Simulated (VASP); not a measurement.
# BaC2: accuracy against cost in the plane-wave cutoff and smearing

Aim: find what the plane-wave cutoff and smearing change for BaC2, and what they cost. The atoms are off their equilibrium sites, so that forces can be compared too. The series runs use r2SCAN. The plane-wave cutoff tried: ENCUT = 240; ENCUT = 300; ENCUT = 360; ENCUT = 400; ENCUT = 460; ENCUT = 520; ENCUT = 640; ENCUT = 800. The smearing tried: ISMEAR = -1, SIGMA = 0.01; ISMEAR = -1, SIGMA = 0.05; ISMEAR = -1, SIGMA = 0.1; ISMEAR = -1, SIGMA = 0.2; ISMEAR = -1, SIGMA = 0.5; ISMEAR = 2, SIGMA = 0.01; ISMEAR = 2, SIGMA = 0.05; ISMEAR = 2, SIGMA = 0.1; ISMEAR = 2, SIGMA = 0.2; ISMEAR = 2, SIGMA = 0.5; ISMEAR = -5. The atoms of the start are displaced at random from the sites of a I4/mmm cell.

Program: VASP 6.6.1. Level of theory: r2SCAN; plane waves and PAW (Ba_sv, C). Results are calculated unless marked as measured.

### Step 1. Set-up

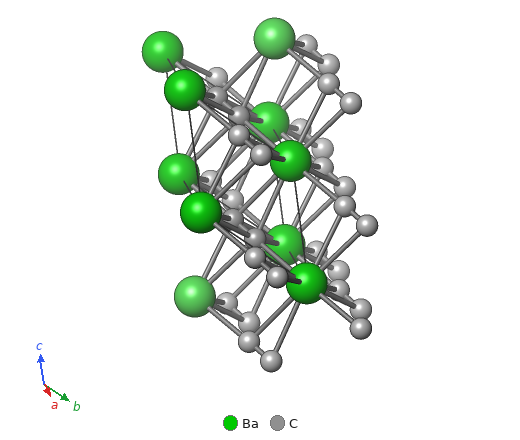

Start, viewed slightly off an axis; barium green, carbon grey. Some periodic images of atoms are drawn too.

Structure file:

```cif
data_structure
_symmetry_space_group_name_H-M 'P 1'
_symmetry_Int_Tables_number 1
_cell_length_a 4.7875
_cell_length_b 4.7875
_cell_length_c 4.7875
_cell_angle_alpha 125.192
_cell_angle_beta 125.192
_cell_angle_gamma 81.220
_cell_volume 70.59
loop_
_atom_site_label
_atom_site_type_symbol
_atom_site_fract_x
_atom_site_fract_y
_atom_site_fract_z
_atom_site_occupancy
Ba1 Ba 0.00724 0.98409 0.99964 1
C2 C 0.57692 0.58643 0.99864 1
C3 C 0.40569 0.41286 0.00336 1
```

### Step 2. Plane-wave cutoff: ENCUT = 240

The basis grows with ENCUT, and energy and stress both move with it. r2SCAN adds the kinetic-energy density, costs more than a GGA and is run with LASPH.

The input, INCAR:

```
SYSTEM = BaC2
PREC = Accurate
ENCUT = 240
EDIFF = 1E-06
NELM = 100
ISMEAR = -1
SIGMA = 0.05
LREAL = .FALSE.
ALGO = Normal
METAGGA = R2SCAN
LASPH = .TRUE.
NBANDS = 15
LORBIT = 11
LWAVE = .FALSE.
LCHARG = .FALSE.
KPAR = 4
ISIF = 2
```

The input, POSCAR:

```
BaC2
1.0
   -2.2035210000      2.2035210000      3.6344930000
    2.2035210000     -2.2035210000      3.6344930000
    2.2035210000      2.2035210000     -3.6344930000
Ba C
1 2
Direct
    0.0072440000     -0.0159100000     -0.0003550000
    0.5769220000      0.5864340000     -0.0013630000
    0.4056860000      0.4128620000      0.0033640000
```

The input, KPOINTS:

```
Automatic mesh
0
Gamma
6 6 7
0 0 0
```

Potentials, in the order of the species: Ba_sv and C (PBE family, release 64).

Run with:

```
> mpirun -np 4 vasp_std
```

Log:

```text
[banner, memory and clock lines left out]
running    4 mpi-ranks, on    1 nodes
 distrk:  each k-point on    1 cores,    4 groups
 distr:  one band on    1 cores,    1 groups

 POSCAR found type information on POSCAR BaC
 POSCAR found :  2 types and       3 ions
|                                                                             |
|               ----> ADVICE to this user running VASP <----                  |
|                                                                             |
|     You enforced a specific xc type in the INCAR file but a different       |
|     [... a line on the potential file left out ...]
|     I HOPE YOU KNOW WHAT YOU ARE DOING!                                     |
|                                                                             |

 LDA part: xc-table for (None), standard interpolation
|                                                                             |
|           W    W    AA    RRRRR   N    N  II  N    N   GGGG   !!!           |
|           W    W   A  A   R    R  NN   N  II  NN   N  G    G  !!!           |
|           W    W  A    A  R    R  N N  N  II  N N  N  G       !!!           |
|           W WW W  AAAAAA  RRRRR   N  N N  II  N  N N  G  GGG   !            |
|           WW  WW  A    A  R   R   N   NN  II  N   NN  G    G                |
|           W    W  A    A  R    R  N    N  II  N    N   GGGG   !!!           |
|                                                                             |
|     Your reciprocal lattice and k-lattice belong to different lattice       |
|     classes:                                                                |
|                                                                             |
|        The reciprocal lattice is body-centered tetragonal,                  |
|        whereas your k-lattice is base-centered monoclinic.                  |
|                                                                             |
|     Results are often still useful ...                                      |
|                                                                             |

 POSCAR, INCAR and KPOINTS ok, starting setup
 FFT: planning ... GRIDC
 FFT: planning ... GRID_SOFT
 FFT: planning ... GRID
 WAVECAR not read
 entering main loop
       N       E                     dE             d eps       ncg     rms          rms(c)
DAV:   1     0.197117727572E+02    0.19712E+02   -0.54258E+03  3880   0.583E+02
DAV:   2    -0.501467844824E+02   -0.69859E+02   -0.66420E+02  5214   0.153E+02
DAV:   3    -0.532213952874E+02   -0.30746E+01   -0.30672E+01  5275   0.340E+01
DAV:   4    -0.532706644411E+02   -0.49269E-01   -0.49251E-01  5209   0.415E+00
DAV:   5    -0.532723185045E+02   -0.16541E-02   -0.16540E-02  5477   0.582E-01    0.785E+00
DAV:   6    -0.468210748472E+02    0.64512E+01   -0.41354E+00  5401   0.124E+01    0.416E+00
DAV:   7    -0.466071107758E+02    0.21396E+00   -0.22101E+00  5219   0.813E+00    0.169E+00
DAV:   8    -0.466417846776E+02   -0.34674E-01   -0.37205E-01  4666   0.369E+00    0.771E-01
DAV:   9    -0.466258505071E+02    0.15934E-01   -0.49940E-02  4995   0.133E+00    0.188E-01
DAV:  10    -0.466256829593E+02    0.16755E-03   -0.15446E-02  5848   0.651E-01    0.119E-01
DAV:  11    -0.466257770598E+02   -0.94101E-04   -0.10393E-03  4590   0.206E-01    0.304E-02
DAV:  12    -0.466257758249E+02    0.12349E-05   -0.50626E-05  5585   0.438E-02    0.117E-02
DAV:  13    -0.466257710278E+02    0.47971E-05   -0.24626E-05  4797   0.300E-02    0.169E-03
DAV:  14    -0.466257707598E+02    0.26790E-06   -0.15414E-06  4206   0.852E-03
   1 F= -.46625771E+02 E0= -.46625771E+02  d E =-.126225E-08
```

Wall time 15 s (4 MPI ranks of Intel Xeon 6975P-C (Granite Rapids), shared host); peak memory 0.61 GiB.

The logs omit lines about the potential files and the build; timing stands in the text.

OUTCAR, selected parts (step 2):

```text
ion  position               nearest neighbor table
   1  0.007  0.984  1.000-   3 2.99   2 3.01   2 3.08   3 3.09   3 3.17   2 3.18   2 3.18   3 3.19
                             3 3.27   2 3.28
   2  0.577  0.586  0.999-   3 1.27   1 3.01   1 3.08   1 3.18   1 3.18   1 3.28
   3  0.406  0.413  0.003-   2 1.27   1 2.99   1 3.09   1 3.17   1 3.19   1 3.27

  LATTYP: Found a body centered tetragonal cell.
 ALAT       =     4.4070420000
 C/A-ratio  =     1.6494024790

 Subroutine GETGRP returns: Found  1 space group operations
 (whereof  1 operations were pure point group operations)

The static configuration has the point symmetry C_1 .

 Found    128 irreducible k-points:

   k-points           NKPTS =    128   k-points in BZ     NKDIM =    128   number of bands    NBANDS=     15

   dimension x,y,z NGX =    24 NGY =   24 NGZ =   24
   dimension x,y,z NGXF=    48 NGYF=   48 NGZF=   48

   ENCUT  =  240.0 eV  17.64 Ry    4.20 a.u.   6.05  6.05  6.05*2*pi/ulx,y,z

   NELECT =      18.0000    total number of electrons

 k-points in reciprocal lattice and weights: Automatic mesh
   0.00000000  0.00000000  0.00000000       0.004
   0.16666667  0.00000000  0.00000000       0.008
   0.33333333  0.00000000 -0.00000000       0.008
   0.50000000  0.00000000  0.00000000       0.004
   0.00000000  0.16666667  0.00000000       0.008
   0.16666667  0.16666667  0.00000000       0.008
   0.33333333  0.16666667  0.00000000       0.008
   0.50000000  0.16666667 -0.00000000       0.008
  -0.33333333  0.16666667  0.00000000       0.008
[...]
-0.33333333 -0.16666667  0.42857143       0.008
  -0.16666667 -0.16666667  0.42857143       0.008

 average (electrostatic) potential at core
       1 -42.9822       2 -54.2643       3 -54.2627

 E-fermi :   1.1821

 k-point     1 :       0.0000    0.0000    0.0000
  band No.  band energies     occupation
    ...
      5     -11.2254      2.00000
      6      -2.8999      2.00000
      7      -1.4455      2.00000
      8      -0.6268      2.00000
      9      -0.6169      2.00000
     10       3.7845      0.00000
     11       3.7882      0.00000
     12       4.4413      0.00000
     13       5.4691      0.00000
     14       6.7054      0.00000
    ...

 k-point     2 :       0.1667    0.0000    0.0000
  band No.  band energies     occupation
    ...
      5     -11.1785      2.00000
      6      -3.1831      2.00000
      7      -1.2860      2.00000
      8      -0.8591      2.00000
      9      -0.6530      2.00000
     10       3.8979      0.00000
     11       4.1321      0.00000
     12       4.8025      0.00000
     13       6.1113      0.00000
     14       7.2747      0.00000
    ...

 k-point     3 :       0.3333    0.0000   -0.0000
  band No.  band energies     occupation
    ...
      5     -10.9898      2.00000
      6      -3.5740      2.00000
      7      -1.6061      2.00000
      8      -1.2611      2.00000
      9      -0.1306      2.00000
     10       4.4455      0.00000
     11       5.1010      0.00000
     12       5.8141      0.00000
     13       7.1719      0.00000
     14       7.9152      0.00000
    ...

  Total       -4.1302887     -4.1280837     -6.2384416     -0.0815686     -0.0060197     -0.0014335
  in kB      -93.7460060    -93.6959601   -141.5951842     -1.8513803     -0.1366311     -0.0325360
  external PRESSURE =    -109.6790501 kB  Pullay stress =       0.0000000 kB

  energy-cutoff  :      240.00
  volume of cell :       70.59
      direct lattice vectors                 reciprocal lattice vectors
    -2.203521000  2.203521000  3.634493000     0.000000000  0.226909569  0.137570770
     2.203521000 -2.203521000  3.634493000     0.226909569  0.000000000  0.137570770
     2.203521000  2.203521000 -3.634493000     0.226909569  0.226909569  0.000000000

 POSITION                                       TOTAL-FORCE (eV/Angst)
 -----------------------------------------------------------------------------------
      4.35524      0.05024     -0.03021         0.150016     -0.138191     -0.019112
      2.22148      2.17956      0.59867        -0.069889      0.087163     -0.541358
      0.02323     -0.00840      2.96278        -0.080127      0.051028      0.560469
 -----------------------------------------------------------------------------------
    total drift:                               -0.000703      0.000969     -0.000044

  FREE ENERGIE OF THE ION-ELECTRON SYSTEM (eV)
  ---------------------------------------------------
  free  energy   TOTEN  =       -46.6257707598 eV

  energy  without entropy=      -46.6257707586  energy(sigma->0) =      -46.62577076

 total charge
# of ion       s       p       d       tot
------------------------------------------
    1        2.016   5.648   0.195   7.858
    2        0.913   1.569   0.000   2.482
    3        0.913   1.569   0.000   2.482
--------------------------------------------------
tot          3.842   8.785   0.195  12.823

[... 3 further parts left out ...]
```

The gap is read on the k-mesh alone, so it is an upper bound where the band edges lie off the mesh. Harder data sets than Ba_sv exist (the GW ones), and pressures, volumes and forces can shift noticeably with them. The PAW data sets were made with PBE, which is usual practice but a small mismatch for other functionals.

Numbers from this step:

```yaml
scf_cycles: 14
electrons: 18
bands: 15
irreducible_k_points: 128
symmetry_operations: 1
free_energy_toten: -46.63 eV
fermi_energy: 1.182 eV
pressure: -10.97 GPa
metallic: no
valence_top_at_k: 0, 0.5, 0.4286
conduction_bottom_at_k: 0.5, 0.5, 0
least_direct_gap_at_k: 0.5, 0.5, 0
gap_on_the_k_mesh: 1.828 eV
least_direct_gap_on_the_k_mesh: 2.530 eV
```

The series starts at -15.5419 eV an atom and -10.97 GPa, after 14 cycles in 15 s.

### Step 3. Plane-wave cutoff: ENCUT = 300

INCAR, as its differences from that of step 2:

```diff
@@ -2,3 +2,3 @@
 PREC = Accurate
-ENCUT = 240
+ENCUT = 300
 EDIFF = 1E-06
```

POSCAR is that of step 2.

KPOINTS is that of step 2.

Run with:

```
> mpirun -np 4 vasp_std
```

Log:

```text
[banner, memory and clock lines left out]
running    4 mpi-ranks, on    1 nodes
[...]
[... a notice as in an earlier step ...]

 LDA part: xc-table for (None), standard interpolation
 [... a notice as in an earlier step ...]

 POSCAR, INCAR and KPOINTS ok, starting setup
[...]
entering main loop
       N       E                     dE             d eps       ncg     rms          rms(c)
DAV:   1     0.287604176747E+02    0.28760E+02   -0.61629E+03  3855   0.696E+02
DAV:   2    -0.496551308111E+02   -0.78416E+02   -0.74347E+02  5189   0.166E+02
DAV:   3    -0.534194261950E+02   -0.37643E+01   -0.37551E+01  5336   0.385E+01
DAV:   4    -0.534784849835E+02   -0.59059E-01   -0.59036E-01  5183   0.467E+00
[...]
DAV:  12    -0.465642424048E+02    0.57586E-05   -0.68220E-05  5632   0.502E-02    0.150E-02
DAV:  13    -0.465642359355E+02    0.64693E-05   -0.29696E-05  4848   0.342E-02    0.175E-03
DAV:  14    -0.465642357352E+02    0.20025E-06   -0.22818E-06  4598   0.103E-02
   1 F= -.46564236E+02 E0= -.46564236E+02  d E =-.713945E-09
```

Run time: 36 s. Hardware: 4 MPI ranks; peak memory 0.76 GiB; 2.1 min of CPU time.

Parts of OUTCAR (step 3):

```text
  Total       -1.8380724     -1.8357433     -3.2699681     -0.0792716     -0.0130002     -0.0020917
  in kB      -41.7191050    -41.6662413    -74.2191335     -1.7992434     -0.2950684     -0.0474748
  external PRESSURE =     -52.5348266 kB  Pullay stress =       0.0000000 kB

 POSITION                                       TOTAL-FORCE (eV/Angst)
 -----------------------------------------------------------------------------------
      4.35524      0.05024     -0.03021         0.141734     -0.130695     -0.017153
      2.22148      2.17956      0.59867        -0.065160      0.084514     -0.649015
      0.02323     -0.00840      2.96278        -0.076574      0.046182      0.666168
 -----------------------------------------------------------------------------------
    total drift:                                0.000312     -0.000543      0.000476

  FREE ENERGIE OF THE ION-ELECTRON SYSTEM (eV)
  ---------------------------------------------------
  free  energy   TOTEN  =       -46.5642357352 eV

  energy  without entropy=      -46.5642357345  energy(sigma->0) =      -46.56423573

[... 1 part as in an earlier step ...]

[... 2 further parts left out ...]
[key lines of the parts left out:]
E-fermi :   1.1239
```

Against the run before the energy moves by +20.51 meV an atom and the pressure by +5.71 GPa, after 14 cycles in 36 s.

### Step 4. Plane-wave cutoff: ENCUT = 360

INCAR, as its differences from that of step 3:

```diff
@@ -2,3 +2,3 @@
 PREC = Accurate
-ENCUT = 300
+ENCUT = 360
 EDIFF = 1E-06
```

POSCAR is that of step 3.

KPOINTS is that of step 3.

Run with:

```
> mpirun -np 4 vasp_std
```

Log:

```text
[... set-up lines as in an earlier step ...]
 entering main loop
       N       E                     dE             d eps       ncg     rms          rms(c)
DAV:   1     0.374628822432E+02    0.37463E+02   -0.68154E+03  3840   0.804E+02
DAV:   2    -0.490566137468E+02   -0.86519E+02   -0.81583E+02  5377   0.176E+02
DAV:   3    -0.534672969221E+02   -0.44107E+01   -0.43982E+01  5230   0.423E+01
DAV:   4    -0.535408028629E+02   -0.73506E-01   -0.73480E-01  5513   0.534E+00
[...]
DAV:  12    -0.465308190259E+02    0.52867E-05   -0.75437E-05  5677   0.538E-02    0.134E-02
DAV:  13    -0.465308155861E+02    0.34397E-05   -0.17871E-05  4969   0.274E-02    0.292E-03
DAV:  14    -0.465308152610E+02    0.32514E-06   -0.17594E-06  4488   0.904E-03
   1 F= -.46530815E+02 E0= -.46530815E+02  d E =-.545527E-09
```

Wall time 50 s (4 MPI ranks); peak memory 0.84 GiB; 2.8 min of CPU time.

From OUTCAR (step 4):

```text
  Total       -0.6465220     -0.6441704     -1.8103516     -0.0788333     -0.0164951     -0.0041004
  in kB      -14.6742421    -14.6208665    -41.0899199     -1.7892956     -0.3743926     -0.0930671
  external PRESSURE =     -23.4616761 kB  Pullay stress =       0.0000000 kB

 POSITION                                       TOTAL-FORCE (eV/Angst)
 -----------------------------------------------------------------------------------
      4.35524      0.05024     -0.03021         0.144183     -0.132910     -0.017387
      2.22148      2.17956      0.59867        -0.065224      0.088971     -0.906021
      0.02323     -0.00840      2.96278        -0.078959      0.043939      0.923408
 -----------------------------------------------------------------------------------
    total drift:                               -0.000205      0.000160      0.000399

  FREE ENERGIE OF THE ION-ELECTRON SYSTEM (eV)
  ---------------------------------------------------
  free  energy   TOTEN  =       -46.5308152610 eV

  energy  without entropy=      -46.5308152604  energy(sigma->0) =      -46.53081526

[... 1 part as in an earlier step ...]

[... 2 further parts left out ...]
[key lines of the parts left out:]
E-fermi :   1.1208
```

Against the run before the energy moves by +11.14 meV an atom and the pressure by +2.91 GPa, after 14 cycles in 50 s.

### Step 5. Plane-wave cutoff: ENCUT = 400

INCAR, as its differences from that of step 4:

```diff
@@ -2,3 +2,3 @@
 PREC = Accurate
-ENCUT = 360
+ENCUT = 400
 EDIFF = 1E-06
```

POSCAR is that of step 4.

KPOINTS is that of step 4.

Run with:

```
> mpirun -np 4 vasp_std
```

Log:

```text
[... set-up lines as in an earlier step ...]
 entering main loop
       N       E                     dE             d eps       ncg     rms          rms(c)
DAV:   1     0.427547462060E+02    0.42755E+02   -0.71914E+03  3840   0.873E+02
DAV:   2    -0.485075046004E+02   -0.91262E+02   -0.85336E+02  5205   0.183E+02
DAV:   3    -0.534604584267E+02   -0.49530E+01   -0.49351E+01  5240   0.451E+01
DAV:   4    -0.535471668335E+02   -0.86708E-01   -0.86670E-01  5332   0.587E+00
[...]
DAV:  12    -0.465187497835E+02    0.48571E-05   -0.80162E-05  5780   0.562E-02    0.127E-02
DAV:  13    -0.465187472795E+02    0.25040E-05   -0.14586E-05  4919   0.251E-02    0.337E-03
DAV:  14    -0.465187469094E+02    0.37014E-06   -0.13591E-06  4067   0.832E-03
   1 F= -.46518747E+02 E0= -.46518747E+02  d E =-.521252E-09
```

The job ended after 36 s (4 MPI ranks; peak memory 0.94 GiB).

Parts of OUTCAR (step 5):

```text
  Total       -0.2818697     -0.2796142     -1.4200891     -0.0789470     -0.0161400     -0.0033295
  in kB       -6.3976537     -6.3464608    -32.2320528     -1.7918754     -0.3663327     -0.0755693
  external PRESSURE =     -14.9920558 kB  Pullay stress =       0.0000000 kB

 POSITION                                       TOTAL-FORCE (eV/Angst)
 -----------------------------------------------------------------------------------
      4.35524      0.05024     -0.03021         0.145721     -0.134316     -0.017820
      2.22148      2.17956      0.59867        -0.065564      0.090744     -0.971489
      0.02323     -0.00840      2.96278        -0.080156      0.043573      0.989309
 -----------------------------------------------------------------------------------
    total drift:                               -0.000143      0.000093     -0.000511

  FREE ENERGIE OF THE ION-ELECTRON SYSTEM (eV)
  ---------------------------------------------------
  free  energy   TOTEN  =       -46.5187469094 eV

  energy  without entropy=      -46.5187469089  energy(sigma->0) =      -46.51874691

[... 1 part as in an earlier step ...]

[... 2 further parts left out ...]
[key lines of the parts left out:]
E-fermi :   1.1140
```

Against the run before the energy moves by +4.02 meV an atom and the pressure by +0.85 GPa, after 14 cycles in 36 s.

(Continued in part 2 of 3.)

[Lines on the potential files, build, host, timing and source positions are cut from VASP's logs without a mark.]

[Logs are printed without paths, hosts, clocks, repeated set-up lines and the standing remarks that a program may print on its own settings, such as how far it seeks lower states.]

[Hosts, paths, dates, database ids (printed as entryN), source tags and the programs' standing remarks are cut or masked in the printed files.]

[A measured line is paired with the nearest computed mode of its activity, which favours agreement.]

[In band tables of VASP the shares of atoms and orbitals are scaled to a sum of 1 inside the atoms' spheres.]
